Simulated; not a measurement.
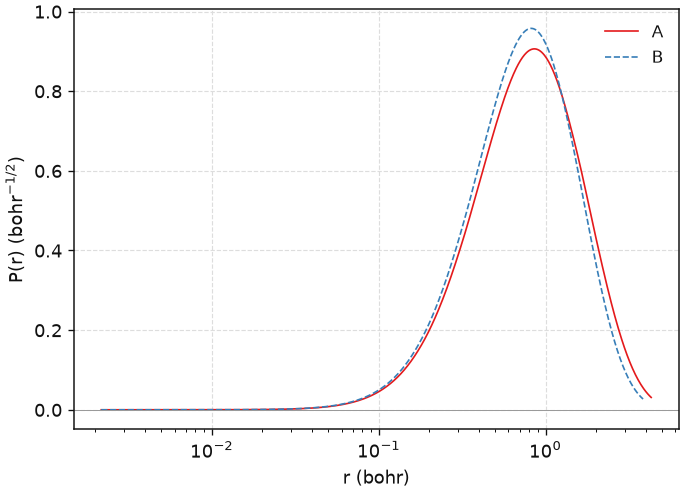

Two charge states of vanadium were computed: V³⁺ in [Ar] 3d2 (both spins equally filled); V⁴⁺ in [Ar] 3d1 (high spin). Method: scalar-relativistic Kohn-Sham, SCAN, spin-polarised, spherical densities, finite nucleus; computed with the in-house radial solver.

The plot shows P(r) = r R(r) of the 3d up orbital in both runs (large components where relativistic).

Q: Which curve belongs to which run?

Answer: A is V³⁺ in [Ar] 3d2 (both spins equally filled) (⟨r⟩ = 1.18 bohr, eigenvalue −36.4 eV); B is V⁴⁺ in [Ar] 3d1 (high spin) (⟨r⟩ = 1.08 bohr, eigenvalue −55.3 eV). Fewer electrons screen less, so the orbital shrinks.

Time and hardware: of two timed runs behind this, the shorter took 0.12 s of wall time and the longer 0.14 s, on one thread (processor not recorded).
